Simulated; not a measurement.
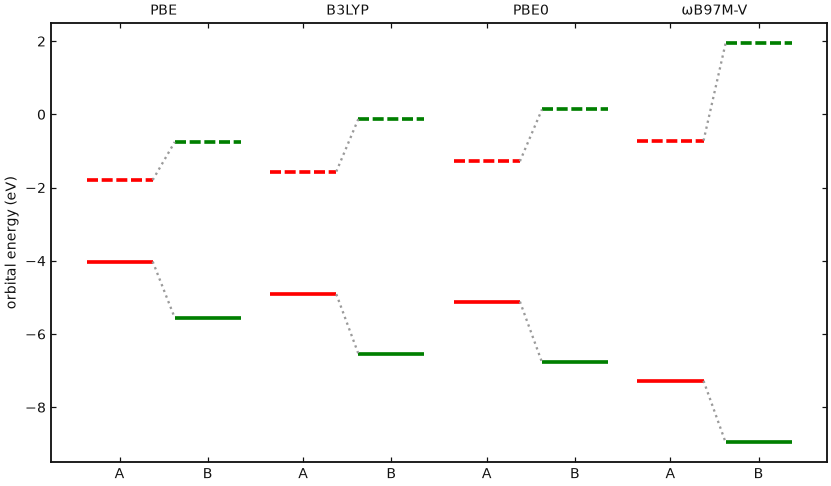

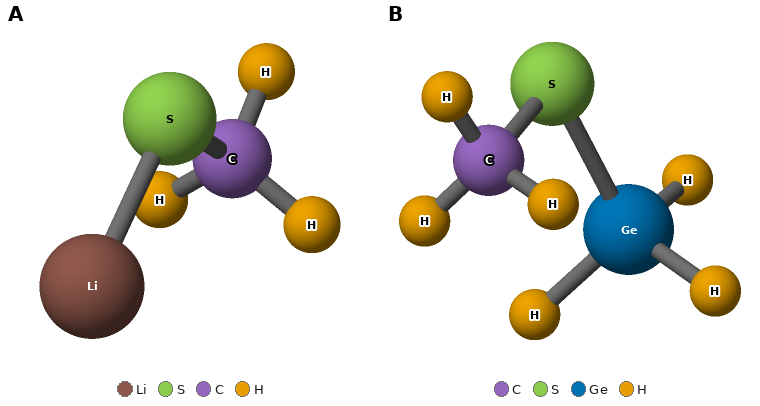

One change: A, CH₃LiS (SMILES [Li][S]C), becomes B, CH₆GeS (SMILES C[S][GeH3]). Li on S is replaced by GeH₃. HOMO (solid) and LUMO (dashed) computed in def2-TZVPP at PBE0-D4/def2-TZVP geometries, both minima by their frequencies, gas phase. Empty levels above zero depend strongly on the basis.

> What does the change do to HOMO and LUMO?

PBE: the HOMO falls by 1.54 eV, the LUMO rises by 1.04 eV, and the separation goes from 2.23 to 4.80 eV. B3LYP: the HOMO falls by 1.63 eV, the LUMO rises by 1.44 eV, and the separation goes from 3.35 to 6.41 eV. PBE0: the HOMO falls by 1.66 eV, the LUMO rises by 1.41 eV, and the separation goes from 3.83 to 6.90 eV. ωB97M-V: the HOMO falls by 1.68 eV, the LUMO rises by 2.66 eV, and the separation goes from 6.56 to 10.90 eV.

> Do the functionals agree on the effect?

They agree on the direction for both levels; the HOMO shift lies between −1.68 and −1.54 eV and the LUMO shift between 1.04 and 2.66 eV, while the separations themselves differ by up to 6.1 eV between functionals.
